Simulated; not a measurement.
# From PBE to G0W0: GaS/GaS (GaSe type bilayer)

How far does one-shot GW move the PBE gap of GaS/GaS (GaSe type bilayer)?

Main program and level: unnamed code; PBE, then G0W0 on it, plane waves, PAW.

**1. The structure**

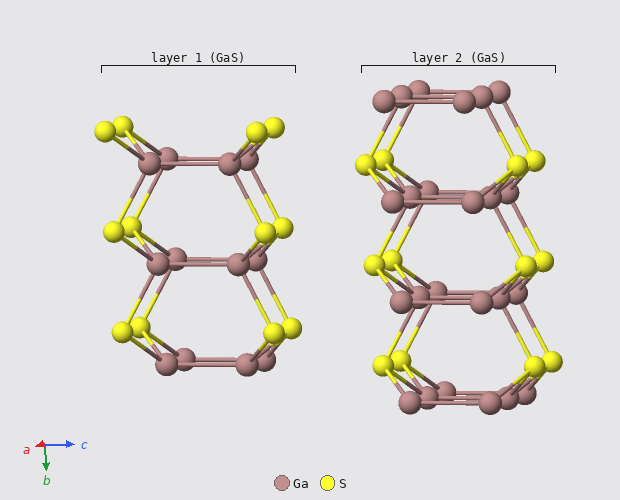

The starting structure, seen from the side, with the c axis across the page (gallium pink, sulfur yellow). 2×3×1 cells are drawn. Some periodic images of atoms are drawn too.

The cell holds 8 atoms: 4 Ga and 4 S. Cell: a = 3.593 Å, b = 3.593 Å, c = 47.900 Å, α = 90.0°, β = 90.0°, γ = 120.0°. Regions: layer 1 (GaS), 4 atoms (2 Ga and 2 S); layer 2 (GaS), 4 atoms (2 Ga and 2 S). Vacuum lies along c.

The structure was relaxed with PBE-D3(BJ). The runs that relaxed it are not among those shown. The Coulomb interaction is cut off across the vacuum.

**2. The PBE band structure**

Levels along a band path and on the mesh show where this functional puts the band edges.

This step: DFT, PBE, plane waves, PAW; PAW set soft_1.

The input, input.yaml:

```yaml
crystal:
  lattice:
    - [3.5934401133, 0.0, 0.0]
    - [-1.7967200567, 3.1120104251, 0.0]
    - [0.0, 0.0, 47.9]
  atoms:
    - { symbol: Ga, position: [0.3333333333, 0.6666666667, 0.4452408482] }
    - { symbol: Ga, position: [0.3333333333, 0.6666666667, 0.3941073508] }
    - { symbol: S, position: [0.6666666667, 0.3333333333, 0.4679390523] }
    - { symbol: S, position: [0.6666666667, 0.3333333333, 0.3713227471] }
    - { symbol: Ga, position: [0.0, 0.0, 0.6058921626] }
    - { symbol: Ga, position: [0.0, 0.0, 0.5547562078] }
    - { symbol: S, position: [0.3333333333, 0.6666666667, 0.6286772529] }
    - { symbol: S, position: [0.3333333333, 0.6666666667, 0.5320696452] }
  periodic: [true, true, false]
kpoints:
  mp_grid: { grid: [6, 6, 1] }
  band_path:
    path:
      - [0, 0, 0]
      - [0.5, 0, 0]
      - [0.3333333333333, 0.3333333333333, 0]
      - [0, 0, 0]
    npoints: 10
hamiltonian:
  xc: pbe
  pseudopotentials: { kind: paw, paw: { folder: soft_1 } }
scf:
  occupations: { method: fermi_dirac, width: 0.02 }
  n_extra_bands: 6
output:
  eigenvalues: true
  write_density: true
  write_potential: true
  elf: true
  volumetric_format: npy
```

On the command line:

```
> dft run input.yaml --threads 4 --pin off --max-ram 17510MiB --backend cpu --events-out ev --progress --plain --runs-dir out
```

Numbers of over 12 decimals in the logs are rounded to 6 here.

The log of the run:

```text
scf.n_extra_bands = 6 over 38 filled bands (N_el = 76.0): the run solves 44 bands
Engine: dft, aarch64-unknown-linux-gnu
Pseudopotentials: kind: paw
Pseudopotential: Ga, paw, valence charge 13, recommended cutoff 420 eV (normal), soft_1/Ga.paw
Pseudopotential: S, paw, valence charge 6, recommended cutoff 420 eV (normal), soft_1/S.paw
Functional definition: PBE
  parameter kappa = 0.804
  parameter beta = 0.066725
  exchange = pbe_x(kappa = kappa, mu = beta*pi^2/3)
  correlation = pbe_c(beta = beta)
Crystal: 8 atoms, lattice volume = 535.657 Å³
Basis set: ecut = 420 eV, 10277 PW (Γ)
Bands: 44, of which v1, the nominal top of the filled ones, is band 38 counted from 1 (37 counted from 0)
Symmetry: 6 space group operations
Space group: P3m1 (ITA 156), of the structure as read, at distance tolerance 8.1e-5 Å
k-points: 7 of 36 (time reversal used)
Non-local potential: Ga, projectors of the file, l = 0: 2, l = 1: 2, l = 2: 3, l = 3: 1
Non-local potential: S, projectors of the file, l = 0: 2, l = 1: 2, l = 2: 1
PAW form: soft (Blöchl's): semilocal exchange-correlation on the pseudo side does not see the compensation charge
PAW one-centre angular grid: Ga, 590 points (default); XC on 64 Gauss nodes
PAW one-centre angular grid: S, 110 points (default); XC on 64 Gauss nodes
Initial density: superposition of atomic densities (neutral atoms: chi_scale 0, normalization atom)
Initial wavefunctions: pseudopotential atomic-orbital guess
Functional: x = pbe(κ = 0.804, μ = 0.219515), c = pbe(β = 0.066725)
SCF iter   1: F=—  HF=-18746.399426 eV  |F-HF|=—  |Δ(HF+E_count)|=         —  Δρ=2.50e-2  dr2=3.81e0  ethr=3.10e-3  ⟨swp⟩=12.7  Hψ=1860  notcnv=0
preconditioner: auto → Resta (q_TF=auto, 1.970 Å⁻¹)  ε∞=2.1  [insulator: Δε(μ)=2.344 eV  Ē_g=13.324 eV  σ=0.020 eV  W_gap=1.00  n_scr=30 (ndim 8)  ℏωp=14.0 eV  f_vac=0.666  D(μ)=0.00/eV (n_scr^D=0)  ε∞_Penn≈2.1  vacuum switching on, ρ_ref=1.3e-2 e/Å³]
SCF iter   2: F=—  HF=-18745.588469 eV  |F-HF|=—  |Δ(HF+E_count)|=   8.11e-1  Δρ=1.31e-2  dr2=7.33e-1  ethr=3.10e-3  ⟨swp⟩=4.7  Hψ=797  notcnv=0  defer=14
SCF iter   3: F=—  HF=-18745.535925 eV  |F-HF|=—  |Δ(HF+E_count)|=   5.25e-2  Δρ=5.72e-3  dr2=1.58e-1  ethr=9.64e-4  ⟨swp⟩=4.6  Hψ=711  notcnv=0  defer=14
SCF iter   4: F=—  HF=-18745.527851 eV  |F-HF|=—  |Δ(HF+E_count)|=   8.07e-3  Δρ=1.59e-3  dr2=8.85e-3  ethr=2.09e-4  ⟨swp⟩=3.6  Hψ=710  notcnv=0  defer=14
SCF iter   5: F=—  HF=-18745.528765 eV  |F-HF|=—  |Δ(HF+E_count)|=   9.13e-4  Δρ=4.60e-4  dr2=2.55e-3  ethr=1.16e-5  ⟨swp⟩=3.0  Hψ=795  notcnv=0  defer=14
SCF iter   6: F=—  HF=-18745.528164 eV  |F-HF|=—  |Δ(HF+E_count)|=   6.00e-4  Δρ=1.97e-4  dr2=5.13e-4  ethr=3.36e-6  ⟨swp⟩=2.6  Hψ=631  notcnv=0  defer=14
SCF iter   7: F=—  HF=-18745.528209 eV  |F-HF|=—  |Δ(HF+E_count)|=   4.47e-5  Δρ=1.01e-4  dr2=1.24e-4  ethr=6.75e-7  ⟨swp⟩=3.6  Hψ=625  notcnv=0  defer=14
SCF iter   8: F=—  HF=-18745.528251 eV  |F-HF|=—  |Δ(HF+E_count)|=   4.19e-5  Δρ=4.18e-5  dr2=1.95e-5  ethr=1.63e-7  ⟨swp⟩=2.7  Hψ=502  notcnv=0  defer=14
SCF iter   9: F=—  HF=-18745.528364 eV  |F-HF|=—  |Δ(HF+E_count)|=   1.13e-4  Δρ=2.17e-5  dr2=2.67e-5  ethr=2.57e-8  ⟨swp⟩=2.4  Hψ=579  notcnv=0  defer=14
SCF iter  10: F=—  HF=-18745.528361 eV  |F-HF|=—  |Δ(HF+E_count)|=   2.41e-6  Δρ=4.36e-6  dr2=2.00e-7  ethr=2.57e-8  ⟨swp⟩=2.0  Hψ=351  notcnv=0  defer=14
SCF iter  11: F=-18745.528361 eV  HF=-18745.528361 eV  |F-HF|=3.20e-8  |Δ(HF+E_count)|=   1.93e-8  Δρ=1.64e-6  dr2=3.82e-8  ethr=1.32e-10  ⟨swp⟩=16.3  Hψ=1388  notcnv=0
SCF 1 converged in 11 iterations: F = -18745.528361 eV  dr2 = 3.82e-8
  greatest PAW one-centre occupation: 0.995 electrons in one spin orbital (limit 2), on the Ga atom at site 1 (counted from 0), in its partial waves of l = 2
NSCF: frozen V_eff on 31 k-points
WARN: The output density's exchange-correlation potential varies sharply where the density is thin. Do not read a vacuum level from v_tot or v_xc, or from such a field of the output density. On a cell that repeats whose density bears no net charge and no dipole along the vacuum's axis use v_es (v_loc + v_h of the components); under efield.dipole_correction with no amplitude use v_es + v_field, which holds any externa [...]
SCF converged after 11 iterations
Free energy (F): -18745.528361 eV
Harris-Foulkes:  -18745.528361 eV  (|F-HF|=3.20e-8)
Internal energy: -18745.528361 eV  (E = F + TS)
E sigma→0 (E₀):  -18745.528361 eV
Fermi energy:    -4.910313 eV
--- Per-component energies (eV) ---
  E_band       = -1219.091847
  E_kinetic    = 867.845450
  E_local      = -340301.957474  (includes V_loc(G=0)·N_el)
  E_nonlocal   = -233.489368
  E_hartree    = 170334.157550
  E_xc         = -607.605285
  E_vxc        = -552.844219  (∫ρ·V_xc dr)
  E_paw        = -10400.399727  (= ΣΔE_a)
  E_vpaw       = -1666.961098  (= ΣTr[D̂ρ^β])
  E_aug_tail   = -0.000846  (compensation charges beyond the density's cutoff)
  E_ewald      = 161595.921338
  E_smearing   = -0.000000  (= −TS)
  E_closure    = 0.000000  (closes the sum)
  Σ components = -18745.528361   (vs F -18745.528361, Δ=0.00e0)
--- Band table (eV; the first three rows and the last of 7) ---
  k-point 0: bands = [... 34 lower, -6.9854, -6.9854, -6.6818, -5.9588, -3.7870, -3.4098, -2.6596, -2.5853, ... 2 higher]
  k-point 1: bands = [... 34 lower, -7.3772, -7.3245, -6.4452, -5.9875, -2.7804, -2.6629, -2.3795, -2.3100, ... 2 higher]
  k-point 2: bands = [... 34 lower, -7.9634, -7.8926, -6.7739, -6.6393, -3.6159, -3.3995, -3.1041, -2.9720, ... 2 higher]
  k-point 6: bands = [... 34 lower, -7.9209, -7.8506, -7.6236, -7.5291, -3.5627, -3.5065, -2.3891, -2.3828, ... 2 higher]
```

Elapsed: 29 s, on 4 threads of Arm Neoverse N1, shared host; peak memory 1.1 GiB.

The column dr2 measures how far the density is from self-consistency, as an energy; F and HF (Harris–Foulkes) agree once it is small.

Numbers from this step:

* filled bands: 38
* gap: 2.074 eV
* valence top at: k = (0.100, 0.000, 0.000)
* conduction bottom at: M
* least direct gap: 2.172 eV
* cell height: 47.9 Å
* thickness between outer atoms: 12.33 Å
* ionisation potential (top face): 5.938 eV
* electron affinity (top face): 3.864 eV

Over mesh and path the gap is 2.074 eV, from k = (0.100, 0.000, 0.000) to k = (0.500, 0.000, 0.000). The least direct gap found is 2.172 eV, at k = Γ. On the 6×6×1 mesh alone the same run gives 2.102 eV, so that mesh misses an edge of PBE: 2.102 − 2.074 = +0.028 eV. The program's warnings for this run: xc potential rough in thin density.

Electronic bands along the path, in eV, zero at the top of the highest nominally filled band:

| point | band 35 | band 36 | band 37 | band 38 | band 39 | band 40 | band 41 | band 42 |
| --- | --- | --- | --- | --- | --- | --- | --- | --- |
| Γ | -1.05 | -1.05 | -0.75 | -0.03 | 2.14 | 2.52 | 3.27 | 3.35 |
| M | -2.21 | -2.12 | -1.57 | -1.45 | 2.07 | 2.17 | 2.45 | 2.57 |
| K | -1.99 | -1.92 | -1.69 | -1.60 | 2.37 | 2.42 | 3.54 | 3.55 |
| Γ | -1.05 | -1.05 | -0.75 | -0.03 | 2.14 | 2.52 | 3.27 | 3.35 |

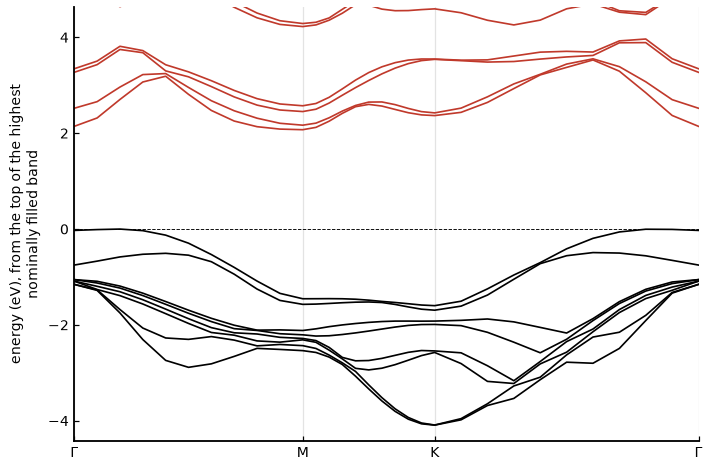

Electronic bands along the path; lines of filled and empty bands in two colours.

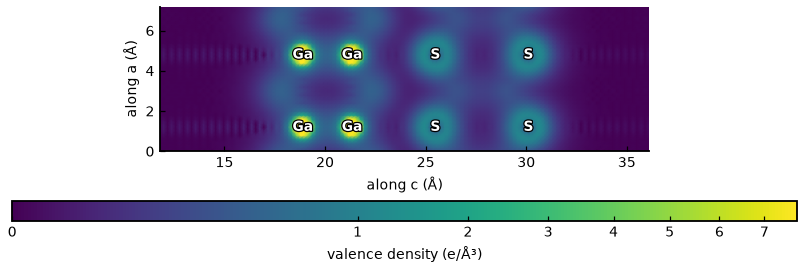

Valence density in the ca plane at fractional y = 0.667, with atoms of Ga and S within 0.2 Å of it. It is the smooth field of the valence electrons, not physical close to the nuclei. The colour scale is stretched toward low values. The far vacuum is left out of the map.

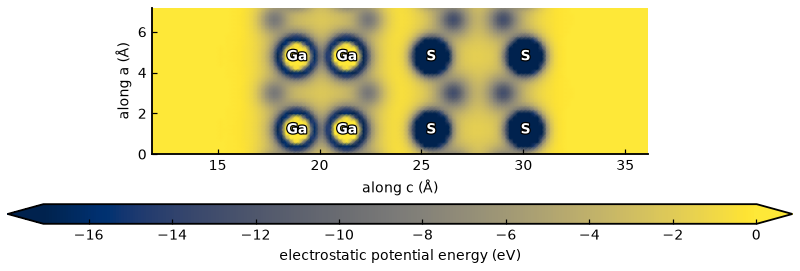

Electrostatic potential energy in the ca plane at fractional y = 0.667, with atoms of Ga and S within 0.2 Å of it. With pseudopotentials it is smooth inside the atoms' cores, unlike the true potential. The far vacuum is left out of the map.

**3. G0W0 on the 6×6×1 mesh**

G0W0 replaces the xc potential by a self-energy built once from the orbitals of the start. Levels are corrected in the window of bands that the input names, at points of the mesh.

This step: G0W0 on PBE, plane waves, PAW; PAW set soft_1.

input.yaml, the sections that differ from step 2:

```yaml
kpoints:
  mp_grid: { grid: [6, 6, 1] }
scf:
  occupations: { method: fixed }
  convergence: { dr2_threshold: 1.0e-10 }
gw:
  n_empty_bands: 496
  ecut_chi: 55.0
  qp_bands: [v2, c2]
  qp_kpoints: band_edges
  screening: { model: contour_deformation }
# crystal, hamiltonian: as in step 2
# output: removed
```

The log of the run:

```text
[...]
Crystal: 8 atoms, lattice volume = 535.657 Å³
Basis set: ecut = 420 eV, 10277 PW (Γ)
Bands: 46, of which v1, the nominal top of the filled ones, is band 38 counted from 1 (37 counted from 0)
Symmetry: 6 space group operations
[...]
k-points: 7 of 36 (time reversal used)
[...]
SCF iter   1: F=—  HF=-18746.394880 eV  |F-HF|=—  |Δ(HF+E_count)|=         —  Δρ=2.49e-2  dr2=3.77e0  ethr=3.10e-3  ⟨swp⟩=6.7  Hψ=1456  notcnv=0  defer=39
[...]
SCF iter  15: F=-18745.528361 eV  HF=-18745.528361 eV  |F-HF|=1.71e-10  |Δ(HF+E_count)|=  1.64e-10  Δρ=4.00e-8  dr2=1.57e-11  ethr=1.00e-12  ⟨swp⟩=3.9  Hψ=875  notcnv=0
SCF 1 converged in 15 iterations: F = -18745.528361 eV  dr2 = 1.57e-11
[...]
NSCF: frozen V_eff on 7 k-points
G₀W₀ screening: q 1/7
[... further progress lines ...]
SCF converged after 15 iterations
Free energy (F): -18745.528361 eV
[...]
Internal energy: -18745.528361 eV  (E = F + TS)
E sigma→0 (E₀):  -18745.528361 eV
Fermi energy:    -5.958820 eV
[...]
--- Band table (eV; the first three rows and the last of 7) ---
  k-point 0: bands = [... 34 lower, -6.9854, -6.9854, -6.6818, -5.9588, -3.7870, -3.4098, -2.6596, -2.5853, ... 4 higher]
  k-point 1: bands = [... 34 lower, -7.3772, -7.3245, -6.4452, -5.9875, -2.7804, -2.6630, -2.3796, -2.3100, ... 4 higher]
  k-point 2: bands = [... 34 lower, -7.9634, -7.8926, -6.7739, -6.6393, -3.6159, -3.3995, -3.1041, -2.9720, ... 4 higher]
  k-point 6: bands = [... 34 lower, -7.9209, -7.8506, -7.6236, -7.5291, -3.5627, -3.5065, -2.3891, -2.3828, ... 4 higher]
  ° read free of the cell's end (the report's vacuum.weakly_bound_levels)
--- G₀W₀: contour deformation, 6 samples at zero and on the imaginary axis and 2 off it, 36 q-points, 496 empty bands' worth ---
  eigenvalues of the whole cell's RPA ε∞ on this k-mesh (on a slab, of 1 + 4πα/V) = 1.2578, 2.9203, 2.9203; static W/v taken at q = 0 is 0.475719
  gw.qp_kpoints: band_edges: 6 of 7 stored k-points solved, in 1 pass; an edge of the gap read off the rows below is read off those points alone
    valence top: of the k-points left out ik 5 came nearest to being solved in a further pass, in band 38 (counted from 1, as in the quasiparticle table): it holds the edge there only if its correction is more favourable than any solved in that band by at least 1.156 eV; those differ by 0.152 eV
    conduction bottom: of the k-points left out ik 5 came nearest to being solved in a further pass, in band 39 (counted from 1, as in the quasiparticle table): it holds the edge there only if its correction is more favourable than any solved in that band by at least 0.565 eV; those differ by 0.564 eV
    ik  band        ε_KS         Σx   Σc(E_QP)       V_xc       Z   E_QP_lin       E_QP  E_QP is
     0    37     -6.6818   -16.3413     1.8096   -13.9172  0.7592    -7.3031    -7.2963  root
     0    38     -5.9588   -16.8389     1.5965   -14.7832  0.7656    -6.4210    -6.4181  root
     0    39     -3.7870   -10.2695    -3.3800   -14.5068  0.7881    -2.9202    -2.9298  root
     0    40     -3.4098   -10.4663    -3.4511   -14.8449  0.7825    -2.4699    -2.4823  root
     1    37     -6.4452   -16.5698     1.7809   -14.2121  0.7622    -7.0274    -7.0220  root
     1    38     -5.9875   -17.1330     1.6961   -14.9581  0.7647    -6.4696    -6.4663  root
     1    39     -2.7804   -10.5680    -3.5988   -15.1500  0.7763    -1.7813    -1.7972  root
     1    40     -2.6630   -10.3522    -3.6392   -14.9878  0.7753    -1.6495    -1.6667  root
     2    37     -6.7739   -16.6579     1.8177   -14.2751  0.7604    -7.3444    -7.3390  root
     2    38     -6.6393   -16.7375     1.7696   -14.4284  0.7621    -7.1834    -7.1788  root
     2    39     -3.6159    -7.6430    -3.3991   -11.5683  0.7917    -3.0860    -3.0897  root
     2    40     -3.3995    -8.0087    -3.4165   -12.0164  0.7873    -2.8031    -2.8082  root
     3    37     -7.5018   -16.0920     1.9180   -13.5445  0.7560    -8.1392    -8.1313  root
     3    38     -7.3851   -16.1065     1.8693   -13.6260  0.7582    -8.0036    -7.9963  root
     3    39     -3.8572    -8.2910    -3.2678   -12.0626  0.7900    -3.3501    -3.3534  root
     3    40     -3.7629    -8.6175    -3.2806   -12.4995  0.7886    -3.1567    -3.1615  root
     4    37     -6.4868   -16.8218     1.7826   -14.4902  0.7624    -7.0407    -7.0359  root
     4    38     -6.3429   -17.0921     1.7841   -14.7960  0.7627    -6.8589    -6.8549  root
     4    39     -2.5570    -8.1644    -3.5667   -12.3645  0.7801    -1.9167    -1.9236  root
     4    40     -2.4878    -8.3010    -3.5889   -12.5429  0.7779    -1.8272    -1.8349  root
     6    37     -7.6236   -15.8717     1.8044   -13.4309  0.7625    -8.2675    -8.2600  root
     6    38     -7.5291   -16.4498     1.9527   -13.8951  0.7587    -8.1378    -8.1311  root
     6    39     -3.5627    -7.3657    -3.2705   -11.0550  0.7885    -3.1415    -3.1439  root
     6    40     -3.5065    -7.4342    -3.2758   -11.1301  0.7877    -3.0839    -3.0864  root
```

The job ended after 19 min (4 threads; peak memory 6.9 GiB).

This step gave:

```
bands summed                                    : 534
plane waves in the screening matrix             : 489
q-points in the mesh                            : 36
G0W0 gap over the corrected points              : 3.065 eV
k of the valence top                            : 0, 0, 0
k of the conduction bottom                      : 0, -0.5, 0
starting gap on the mesh                        : 2.102 eV
Z at the valence top                            : 0.7656
Z at the conduction bottom                      : 0.7900
least direct G0W0 gap over the corrected points : 3.488 eV
```

Over 6 of 7 irreducible mesh points the G0W0 gap is 3.065 eV, from k = Γ to k = (0.000, -0.500, 0.000). The PBE gap of this run on the mesh is 2.102 eV. The two states that bound the G0W0 gap lie that far apart at the start, so the correction of the gap is 3.065 − 2.102 = +0.963 eV.

Labels follow the order of the start: v1 is the top filled band, c1 the lowest empty one; levels that stay degenerate share a row, the window can cut a multiplet, doubted levels are not marked in this list, bands outside the window were not corrected, and the list may be a part of the corrected levels. Levels before and after the correction, in eV, zero at the valence-band top of each column:

|  | conduction bottom | valence top |
| --- | --- | --- |
| Kohn-Sham | 2.10 | 0.00 |
| G0W0 | 3.06 | 0.00 |

|  | level | occupation | energy (eV) |
| --- | --- | --- | --- |
| Kohn-Sham | Γ v2 | 2 | -0.723 |
| Kohn-Sham | Γ v1 | 2 | 0.000 |
| Kohn-Sham | Γ c1 | 0 | 2.172 |
| Kohn-Sham | Γ c2 | 0 | 2.549 |
| Kohn-Sham | (0 -0.5 0) v2 | 2 | -1.543 |
| Kohn-Sham | (0 -0.5 0) v1 | 2 | -1.426 |
| Kohn-Sham | (0 -0.5 0) c1 | 0 | 2.102 |
| Kohn-Sham | (0 -0.5 0) c2 | 0 | 2.196 |
| G0W0 | Γ v2 | 2 | -0.878 |
| G0W0 | Γ v1 | 2 | 0.000 |
| G0W0 | Γ c1 | 0 | 3.488 |
| G0W0 | Γ c2 | 0 | 3.936 |
| G0W0 | (0 -0.5 0) v2 | 2 | -1.713 |
| G0W0 | (0 -0.5 0) v1 | 2 | -1.578 |
| G0W0 | (0 -0.5 0) c1 | 0 | 3.065 |
| G0W0 | (0 -0.5 0) c2 | 0 | 3.257 |

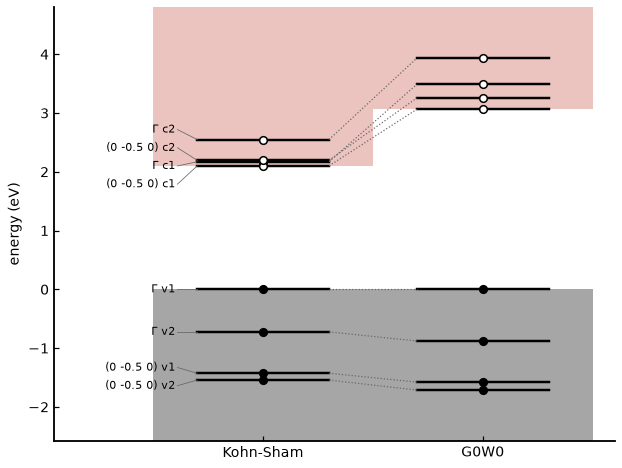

Levels before and after the correction. Shaded: valence and conduction bands. Filled marks are occupied levels, open marks empty ones.

The parts of the quasiparticle energy for the two states that bound the G0W0 gap, in eV on the run's own scale (QP = start + Σx + Σc − Vxc, with Σc at the quasiparticle energy):

| edge | k | band | start | Σx | Σc | Vxc | Z | QP |
| --- | --- | --- | --- | --- | --- | --- | --- | --- |
| valence top | Γ | 38 | −5.959 | −16.839 | 1.597 | −14.783 | 0.766 | −6.418 |
| conduction bottom | (0.000, -0.500, 0.000) | 39 | −3.857 | −8.291 | −3.268 | −12.063 | 0.790 | −3.353 |

[end of part 1 of 2]

[Paths, hosts, dates, memory and timing lines, banners, echoed tables and standing remarks are left out of the program output.]

[Logs are printed without paths, hosts, clocks, repeated set-up lines and the standing remarks that a program may print on its own settings, such as how far it seeks lower states.]

[Runs of the session that timed out or met a known fault of the program may be left out.]

[Cells called generated may have been cut or substituted from an entry of the Crystallography Open Database or the Materials Project.]

[Hosts, paths, dates, database ids (printed as entryN), source tags and the programs' standing remarks are cut or masked in the printed files.]
